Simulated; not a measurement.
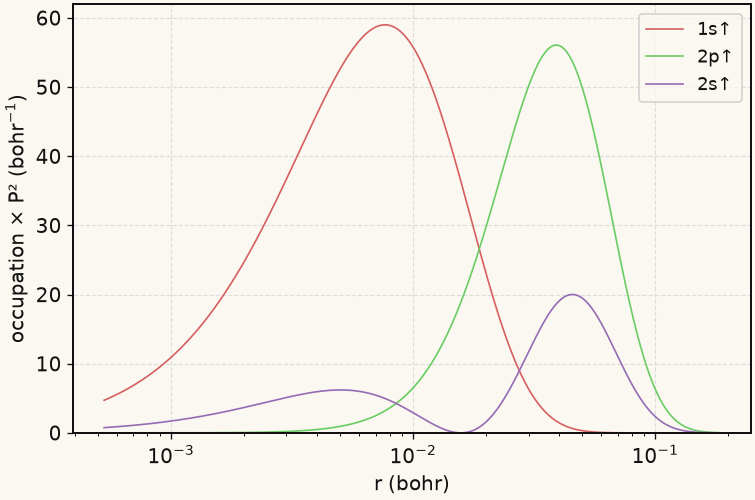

Am⁸⁶⁺ (Z = 95, 9 electrons) in the configuration [He] 2s2 2p5 (high spin). Level of theory: scalar-relativistic Kohn-Sham, PBE, spin-polarised, spherical densities, finite nucleus. Computed with the in-house radial solver.

The plot shows the radial probability densities P² of 1s up, 2s up and 2p up, each times its occupation.

What does the plot show?

1s up: outer maximum at 0.00766 bohr, ⟨r⟩ = 0.0130 bohr, 0 nodes, eigenvalue −135.1 keV; 2p up: outer maximum at 0.0390 bohr, ⟨r⟩ = 0.0501 bohr, 0 nodes, eigenvalue −28.57 keV; 2s up: outer maximum at 0.0455 bohr, ⟨r⟩ = 0.0537 bohr, 1 node, eigenvalue −32.75 keV.

The run behind this needed 0.08 s (wall time) on one thread (processor not recorded).
